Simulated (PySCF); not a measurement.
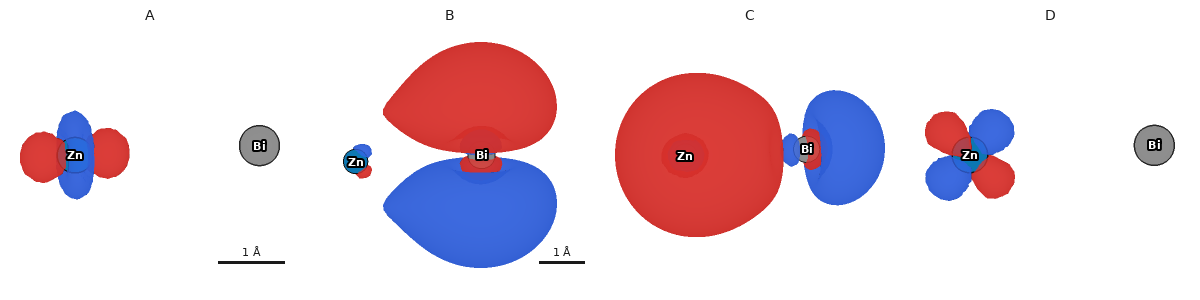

The picture shows: ZnBi (quartet). Four frontier β-spin orbitals, each drawn at the value that holds 80 % of its norm (red and blue are the two phases), in no order; of a degenerate pair one member is drawn.

Core potentials replace the inner electrons of Bi.

Theory: PBE0/def2-SVP, non-relativistic Hamiltonian with scalar-relativistic core potentials where named, at a bond length of 2.915 Å in PySCF.

Q: Label each orbital by symmetry, say whether it is occupied, and order them by energy.

A: Orbital D: π, occupied in this spin, −13.04 eV; almost wholly on Zn.
Orbital A: σ, occupied in this spin, −12.97 eV; almost wholly on Zn.
Orbital C: σ, occupied in this spin, −6.82 eV; shared between the atoms (Zn 70 %, Bi 30 %).
Orbital B: π, empty in this spin, −2.54 eV; mainly on Bi (95 %).
